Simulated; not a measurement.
Geometry relaxation, with input and output: Ge62Ga (charge +1) (part 1 of 2)

System: Ge62Ga (defect cell, 63 atoms in the cell, total charge +1).
Method: DFT, PBEsol, PAW, plane waves.

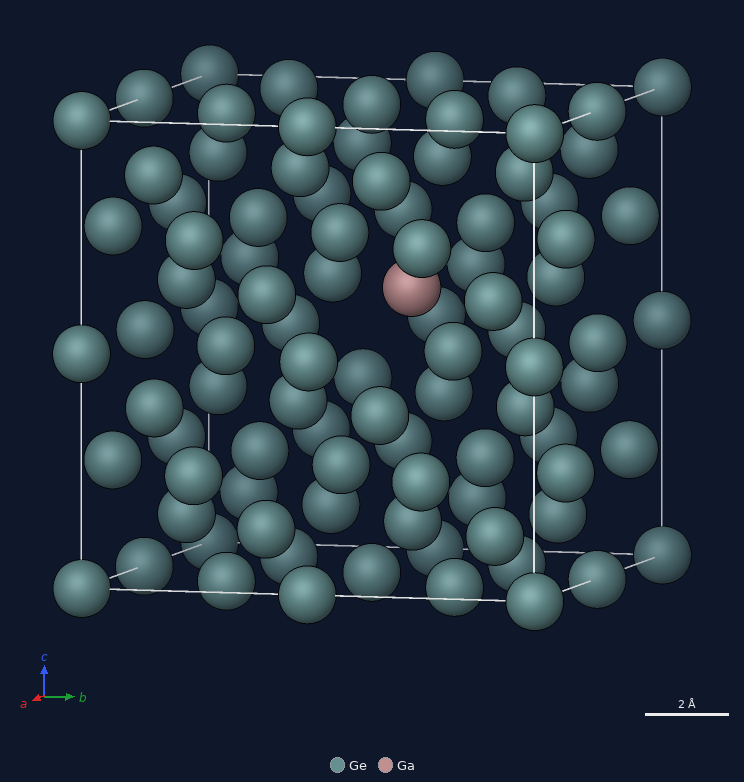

*The structure as given in the input (spheres-only view of the cell of the calculation, seen at an oblique angle). An atom can appear more than once, as a periodic image.*

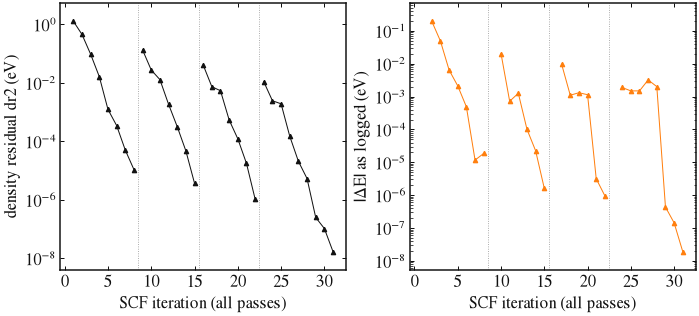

*Convergence of the self-consistent field: density residual dr2 and size of the energy change against the SCF iteration. The dotted lines part the SCF passes of the relaxation: geometry steps, rejected trials and re-solves on a re-selected basis.*

The passes take 8, 7, 7 and 9 iterations.

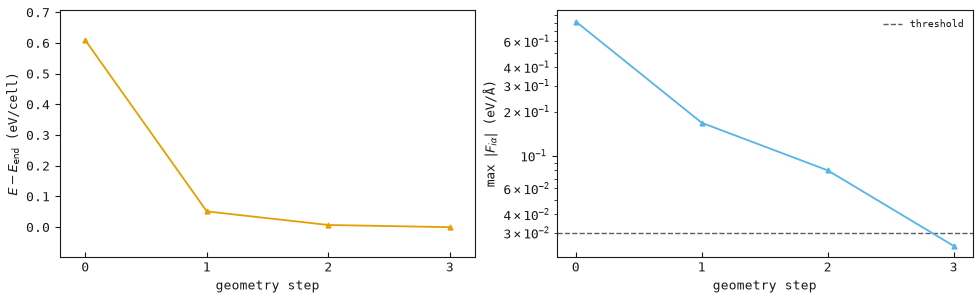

*Progress of the relaxation, step by step (the first geometry is step 0 here and step 1 in the log).*

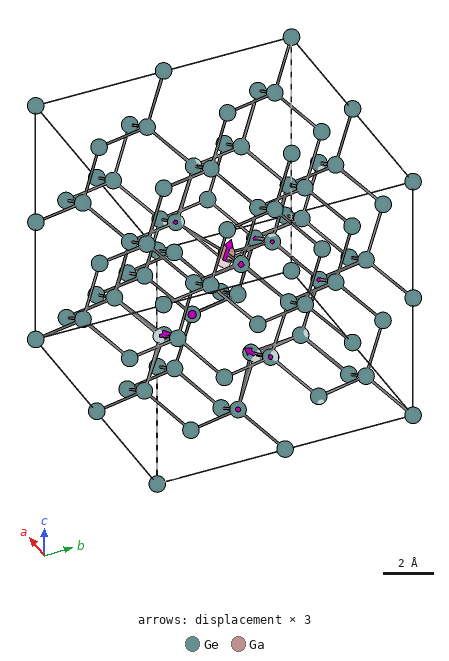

*Start (faint) and end (solid) with the displacements as pink arrows, magnified 3 times (ball-and-stick view of the cell of the calculation (origin shifted), seen at an oblique angle).*

The atom that moves furthest is Ga63 (0.32 Å). By element the largest moves are Ga 0.32 Å, Ge 0.19 Å. The cell doesn't change. Among the contacts that change: Ge54–Ga63 2.515 → 2.412 Å, Ge33–Ge55 2.380 → 2.462 Å, Ge20–Ge43 2.427 → 2.505 Å, Ge40–Ge52 2.433 → 2.505 Å. Among the angles that change: Ge30–Ge22–Ga63 110.8° → 100.2°, Ge46–Ge38–Ga63 109.3° → 100.1°, Ge62–Ge54–Ga63 108.4° → 100.1°. Over 3 geometry steps the energy falls by 0.609 eV per cell of the calculation. The largest force component goes from 0.82 to 0.024 eV/Å. (Atoms are counted from 1 in the order of the input.)

These pictures come from the run below.

**Input file**
```yaml
crystal:
  lattice:
    - [11.351184, 0.000000, 0.000000]
    - [0.000000, 11.351184, 0.000000]
    - [0.000000, 0.000000, 11.351184]
  atoms:
    - { symbol: Ge, position: [0.998020, 0.001015, 0.999662] }
    - { symbol: Ge, position: [0.997983, 0.000171, 0.501239] }
    - { symbol: Ge, position: [0.997739, 0.498757, 0.000076] }
    - { symbol: Ge, position: [0.996341, 0.501287, 0.497681] }
    - { symbol: Ge, position: [0.498408, 0.997893, 0.997442] }
    - { symbol: Ge, position: [0.500359, 0.000216, 0.503350] }
    - { symbol: Ge, position: [0.501219, 0.500959, 0.998723] }
    - { symbol: Ge, position: [0.125996, 0.124068, 0.122848] }
    - { symbol: Ge, position: [0.125192, 0.125595, 0.623842] }
    - { symbol: Ge, position: [0.124130, 0.627664, 0.123583] }
    - { symbol: Ge, position: [0.121505, 0.624205, 0.622982] }
    - { symbol: Ge, position: [0.624126, 0.126419, 0.125611] }
    - { symbol: Ge, position: [0.622807, 0.125927, 0.626117] }
    - { symbol: Ge, position: [0.624137, 0.625785, 0.123875] }
    - { symbol: Ge, position: [0.249068, 0.246730, 0.000682] }
    - { symbol: Ge, position: [0.251543, 0.251403, 0.499441] }
    - { symbol: Ge, position: [0.252658, 0.751307, 0.999467] }
    - { symbol: Ge, position: [0.253881, 0.751476, 0.498756] }
    - { symbol: Ge, position: [0.749473, 0.250002, 0.997548] }
    - { symbol: Ge, position: [0.748695, 0.248454, 0.500365] }
    - { symbol: Ge, position: [0.750843, 0.754178, 0.998660] }
    - { symbol: Ge, position: [0.749224, 0.750495, 0.502893] }
    - { symbol: Ge, position: [0.375391, 0.375204, 0.127584] }
    - { symbol: Ge, position: [0.375748, 0.379154, 0.622415] }
    - { symbol: Ge, position: [0.373066, 0.875592, 0.120825] }
    - { symbol: Ge, position: [0.374340, 0.871544, 0.627554] }
    - { symbol: Ge, position: [0.876626, 0.373396, 0.124721] }
    - { symbol: Ge, position: [0.874871, 0.374531, 0.625576] }
    - { symbol: Ge, position: [0.875814, 0.878410, 0.123401] }
    - { symbol: Ge, position: [0.873900, 0.874325, 0.625133] }
    - { symbol: Ge, position: [0.251829, 0.999655, 0.250152] }
    - { symbol: Ge, position: [0.252168, 0.001803, 0.750009] }
    - { symbol: Ge, position: [0.247633, 0.498563, 0.254178] }
    - { symbol: Ge, position: [0.249799, 0.499359, 0.749375] }
    - { symbol: Ge, position: [0.747700, 0.998564, 0.249382] }
    - { symbol: Ge, position: [0.750690, 0.000155, 0.749485] }
    - { symbol: Ge, position: [0.748335, 0.503094, 0.253187] }
    - { symbol: Ge, position: [0.748577, 0.500298, 0.749446] }
    - { symbol: Ge, position: [0.375964, 0.126336, 0.374295] }
    - { symbol: Ge, position: [0.376003, 0.126222, 0.873238] }
    - { symbol: Ge, position: [0.374008, 0.624525, 0.375063] }
    - { symbol: Ge, position: [0.377451, 0.622143, 0.878486] }
    - { symbol: Ge, position: [0.872028, 0.125443, 0.376450] }
    - { symbol: Ge, position: [0.876887, 0.124902, 0.874460] }
    - { symbol: Ge, position: [0.876486, 0.624613, 0.374667] }
    - { symbol: Ge, position: [0.876394, 0.627897, 0.875270] }
    - { symbol: Ge, position: [0.999571, 0.248093, 0.247539] }
    - { symbol: Ge, position: [0.002611, 0.250302, 0.750539] }
    - { symbol: Ge, position: [0.002619, 0.750615, 0.248770] }
    - { symbol: Ge, position: [0.998024, 0.751796, 0.747022] }
    - { symbol: Ge, position: [0.500123, 0.253577, 0.251904] }
    - { symbol: Ge, position: [0.500156, 0.250020, 0.749892] }
    - { symbol: Ge, position: [0.502515, 0.751677, 0.250904] }
    - { symbol: Ge, position: [0.498483, 0.751720, 0.752589] }
    - { symbol: Ge, position: [0.126870, 0.375924, 0.373913] }
    - { symbol: Ge, position: [0.126182, 0.374480, 0.875660] }
    - { symbol: Ge, position: [0.123898, 0.875910, 0.375620] }
    - { symbol: Ge, position: [0.124362, 0.874906, 0.875357] }
    - { symbol: Ge, position: [0.624123, 0.373011, 0.375182] }
    - { symbol: Ge, position: [0.624291, 0.377508, 0.872082] }
    - { symbol: Ge, position: [0.625678, 0.874948, 0.375281] }
    - { symbol: Ge, position: [0.627011, 0.873196, 0.876520] }
    - { symbol: Ga, position: [0.625941, 0.624266, 0.623740] }
  symmetry: { detect: false }
kpoints:
  mp_grid: { grid: [1, 1, 1], shift: [0.25, 0.25, 0.25] }
hamiltonian:
  xc: pbesol
total_charge: 1
scf:
  occupations: { method: fermi_dirac, width: 0.01 }
relax:
  f_tol: 0.03
  max_steps: 80
  escape_saddle: false
  adjacent_minimum: "off"
output:
  forces: true
  eigenvalues: true
  populations: true
  charged_corrections: { epsilon: 16 }
  write_density: true
  write_potential: true
  elf: true
  volumetric_format: npy
```

Command:
```bash
dft run in.yaml --threads 4 --pin off --max-ram 42750MiB --runs-dir r --events-out ev --progress --plain --backend cuda --devices 0, --max-vram 37GiB
```

**The program's output**
```
Pseudopotentials: kind: paw
Functional definition: PBEsol
  exchange = pbesol_x
  correlation = pbesol_c
Crystal: 63 atoms, lattice volume = 1462.593 Å³
Basis set: ecut = 420 eV, 28425 PW (Γ), exchange–correlation on 160×160×160 points (8 copies of the dense FFT grid, shifted against one another)
Bands: 528, of which v1, the nominal top of the filled ones, is band 440 counted from 1 (439 counted from 0)
Symmetry: 1 space group operations
k-points: 1
Non-local potential: Ge, projectors of the file, l = 0: 2, l = 1: 2, l = 2: 3, l = 3: 1
Non-local potential: Ga, projectors of the file, l = 0: 2, l = 1: 2, l = 2: 3, l = 3: 1
PAW form: soft (Blöchl's): semilocal exchange-correlation on the pseudo side does not see the compensation charge
PAW frozen core: Ge, regenerated for the run's functional, and the local potential with it (the file was generated under x = pbe(κ = 0.804, μ = 0.2195149727645171), c = pbe(β = 0.06672455060314922))
PAW frozen core: Ga, regenerated for the run's functional, and the local potential with it (the file was generated under x = pbe(κ = 0.804, μ = 0.2195149727645171), c = pbe(β = 0.06672455060314922))
PAW one-centre angular grid: Ge, 590 points (default); XC on 64 Gauss nodes
PAW one-centre angular grid: Ga, 590 points (default); XC on 64 Gauss nodes
Initial density: superposition of atomic densities (neutral atoms scaled as one to the charged cell's electrons: chi_scale 0, normalization atom), corrected by the library's trained network
Initial wavefunctions: pseudopotential atomic-orbital guess
Functional: x = pbesol(κ = 0.804, μ = 0.12345679012345678), c = pbesol(β = 0.046)
SCF iter   1: F=—  HF=-267464.818018 eV  |F-HF|=—  |Δ(HF+E_count)|=         —  Δρ=5.74e-3  dr2=1.28e0  ethr=1.77e-3  ⟨swp⟩=6.0  Hψ=1879  notcnv=0  defer=1
preconditioner: auto → Resta (q_TF=auto, 2.507 Å⁻¹)  ε∞=2.7  [insulator: Δε(μ)=0.595 eV  Ē_g=22.287 eV  σ=0.010 eV  W_gap=1.00  n_scr=388 (ndim 8)  ℏωp=28.8 eV  f_vac=0.076  D(μ)=0.00/eV (n_scr^D=0)  ε∞_Penn≈2.7]
SCF iter   2: F=—  HF=-267464.622494 eV  |F-HF|=—  |Δ(HF+E_count)|=   1.96e-1  Δρ=2.70e-3  dr2=4.51e-1  ethr=1.46e-4  ⟨swp⟩=3.0  Hψ=621  notcnv=0  defer=84
SCF iter   3: F=—  HF=-267464.573345 eV  |F-HF|=—  |Δ(HF+E_count)|=   4.91e-2  Δρ=1.79e-3  dr2=9.47e-2  ethr=5.12e-5  ⟨swp⟩=2.0  Hψ=542  notcnv=0  defer=84
SCF iter   4: F=—  HF=-267464.566892 eV  |F-HF|=—  |Δ(HF+E_count)|=   6.45e-3  Δρ=8.56e-4  dr2=1.62e-2  ethr=1.08e-5  ⟨swp⟩=2.0  Hψ=521  notcnv=0  defer=84
SCF iter   5: F=—  HF=-267464.564773 eV  |F-HF|=—  |Δ(HF+E_count)|=   2.12e-3  Δρ=2.47e-4  dr2=1.23e-3  ethr=1.85e-6  ⟨swp⟩=2.0  Hψ=938  notcnv=0  defer=84
SCF iter   6: F=—  HF=-267464.565261 eV  |F-HF|=—  |Δ(HF+E_count)|=   4.88e-4  Δρ=7.96e-5  dr2=3.46e-4  ethr=1.40e-7  ⟨swp⟩=2.0  Hψ=870  notcnv=0  defer=84
SCF iter   7: F=—  HF=-267464.565272 eV  |F-HF|=—  |Δ(HF+E_count)|=   1.17e-5  Δρ=3.96e-5  dr2=5.01e-5  ethr=3.94e-8  ⟨swp⟩=2.0  Hψ=523  notcnv=0  defer=84
SCF iter   8: F=-267464.565282 eV  HF=-267464.565291 eV  |F-HF|=8.69e-6  |Δ(HF+E_count)|=   1.86e-5  Δρ=1.82e-5  dr2=1.08e-5  ethr=2.56e-9  ⟨swp⟩=16.0  Hψ=5043  notcnv=0
SCF 1 converged in 8 iterations: F = -267464.565282 eV  dr2 = 1.08e-5
  greatest PAW one-centre occupation: 0.998 electrons in one spin orbital (limit 2), on the Ge atom at site 40 (counted from 0), in its partial waves of l = 2
relax step   1: F+E_penalty+E_count = -267464.56528234 eV  Δ(F+E_penalty+E_count) = +0.000e0 eV  max|allowed force component| = 8.178e-1 eV/Å  Δτ_max = 0.0000 Å  (8 SCF iters, dr2 threshold 2.25e-5 eV, accepted)
Initial density: handed on by an earlier stage of this run
Initial wavefunctions: those handed on with the density
iter 1 solved again at ethr=1.48e-5 eV; its pass at ethr=3.10e-3 eV (dr2=1.31e-1 eV) is discarded
SCF iter   1: F=—  HF=-267465.144183 eV  |F-HF|=—  |Δ(HF+E_count)|=         —  Δρ=4.44e-3  dr2=1.33e-1  ethr=1.48e-5  ⟨swp⟩=2.0  Hψ=1590  notcnv=0  defer=81
preconditioner: auto → Resta (q_TF=auto, 2.507 Å⁻¹)  ε∞=2.7  [insulator: Δε(μ)=0.617 eV  Ē_g=22.193 eV  σ=0.010 eV  W_gap=1.00  n_scr=388 (ndim 8)  ℏωp=28.8 eV  f_vac=0.063  D(μ)=0.00/eV (n_scr^D=0)  ε∞_Penn≈2.7]
SCF iter   2: F=—  HF=-267465.123810 eV  |F-HF|=—  |Δ(HF+E_count)|=   2.04e-2  Δρ=2.20e-3  dr2=2.74e-2  ethr=1.48e-5  ⟨swp⟩=3.0  Hψ=580  notcnv=0  defer=81
SCF iter   3: F=—  HF=-267465.124531 eV  |F-HF|=—  |Δ(HF+E_count)|=   7.21e-4  Δρ=4.92e-4  dr2=1.29e-2  ethr=3.12e-6  ⟨swp⟩=2.0  Hψ=578  notcnv=0  defer=81
SCF iter   4: F=—  HF=-267465.123270 eV  |F-HF|=—  |Δ(HF+E_count)|=   1.26e-3  Δρ=1.90e-4  dr2=1.85e-3  ethr=1.47e-6  ⟨swp⟩=2.0  Hψ=538  notcnv=0  defer=81
SCF iter   5: F=—  HF=-267465.123170 eV  |F-HF|=—  |Δ(HF+E_count)|=   1.01e-4  Δρ=7.31e-5  dr2=3.17e-4  ethr=2.10e-7  ⟨swp⟩=2.0  Hψ=538  notcnv=0  defer=81
SCF iter   6: F=—  HF=-267465.123147 eV  |F-HF|=—  |Δ(HF+E_count)|=   2.24e-5  Δρ=3.03e-5  dr2=4.70e-5  ethr=3.60e-8  ⟨swp⟩=2.0  Hψ=658  notcnv=0  defer=84
SCF iter   7: F=-267465.123148 eV  HF=-267465.123146 eV  |F-HF|=1.85e-6  |Δ(HF+E_count)|=   1.62e-6  Δρ=1.57e-5  dr2=3.67e-6  ethr=4.75e-9  ⟨swp⟩=14.0  Hψ=4880  notcnv=0
SCF 2 converged in 7 iterations: F = -267465.123148 eV  dr2 = 3.67e-6
relax step   2: F+E_penalty+E_count = -267465.12314754 eV  Δ(F+E_penalty+E_count) = -5.579e-1 eV  max|allowed force component| = 1.676e-1 eV/Å  Δτ_max = 0.1584 Å  (7 SCF iters, dr2 threshold 4.18e-5 eV, accepted)
SCF iter   1: F=—  HF=-267465.175889 eV  |F-HF|=—  |Δ(HF+E_count)|=         —  Δρ=2.04e-3  dr2=4.07e-2  ethr=2.53e-5  ⟨swp⟩=5.0  Hψ=860  notcnv=0  defer=84
preconditioner: auto → Resta (q_TF=auto, 2.507 Å⁻¹)  ε∞=2.7  [insulator: Δε(μ)=0.615 eV  Ē_g=22.192 eV  σ=0.010 eV  W_gap=1.00  n_scr=388 (ndim 8)  ℏωp=28.8 eV  f_vac=0.063  D(μ)=0.00/eV (n_scr^D=0)  ε∞_Penn≈2.7]
SCF iter   2: F=—  HF=-267465.166130 eV  |F-HF|=—  |Δ(HF+E_count)|=   9.76e-3  Δρ=9.48e-4  dr2=7.40e-3  ethr=4.62e-6  ⟨swp⟩=3.0  Hψ=744  notcnv=0  defer=84
SCF iter   3: F=—  HF=-267465.167233 eV  |F-HF|=—  |Δ(HF+E_count)|=   1.10e-3  Δρ=3.24e-4  dr2=5.36e-3  ethr=8.41e-7  ⟨swp⟩=2.0  Hψ=578  notcnv=0  defer=84
SCF iter   4: F=—  HF=-267465.168542 eV  |F-HF|=—  |Δ(HF+E_count)|=   1.31e-3  Δρ=1.27e-4  dr2=5.37e-4  ethr=6.09e-7  ⟨swp⟩=2.0  Hψ=578  notcnv=0  defer=84
SCF iter   5: F=—  HF=-267465.167399 eV  |F-HF|=—  |Δ(HF+E_count)|=   1.14e-3  Δρ=5.10e-5  dr2=1.22e-4  ethr=6.10e-8  ⟨swp⟩=2.0  Hψ=574  notcnv=0  defer=84
SCF iter   6: F=—  HF=-267465.167396 eV  |F-HF|=—  |Δ(HF+E_count)|=   3.17e-6  Δρ=1.74e-5  dr2=1.76e-5  ethr=1.38e-8  ⟨swp⟩=2.0  Hψ=574  notcnv=0  defer=84
SCF iter   7: F=-267465.167396 eV  HF=-267465.167395 eV  |F-HF|=5.39e-7  |Δ(HF+E_count)|=   9.54e-7  Δρ=8.23e-6  dr2=1.06e-6  ethr=2.00e-10  ⟨swp⟩=13.0  Hψ=3641  notcnv=0
SCF 3 converged in 7 iterations: F = -267465.167396 eV  dr2 = 1.06e-6
relax step   3: F+E_penalty+E_count = -267465.16739586 eV  Δ(F+E_penalty+E_count) = -4.425e-2 eV  max|allowed force component| = 7.965e-2 eV/Å  Δτ_max = 0.1201 Å  (7 SCF iters, dr2 threshold 1.76e-6 eV, accepted)
```

Time and hardware: the PBEsol relaxation behind this (63 atoms in its input) took 7.7 s of wall time on one NVIDIA H100 GPU, with 4 threads of AMD EPYC 7R13. The host was shared with other jobs. The program was a development build.
